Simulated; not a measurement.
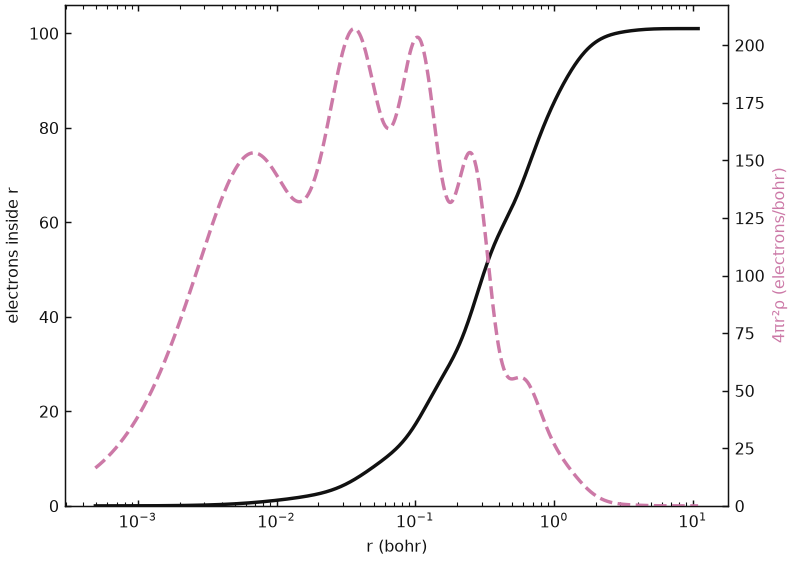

The nobelium ion No⁺ in the configuration [Rn] 5f14 7s1 (high spin). Method: scalar-relativistic Kohn-Sham, r2SCAN, spin-polarised, spherical densities, finite nucleus; computed with the in-house radial solver.

The plot shows the number of electrons inside radius r (solid) and the radial density 4πr²ρ (dashed).

**What does the plot show?**

The count levels off at 101 electrons. Half of them lie within 0.322 bohr, 90 % within 1.25 bohr and 99 % within 2.79 bohr. The radial density has minima at 0.0145, 0.0643, 0.179 and 0.498 bohr, where the count stands at 1.8, 10.7, 30.3 and 63.3; these part the shells that the density resolves.

Timing: the run behind this took 0.32 s of wall time on one thread (processor not recorded).
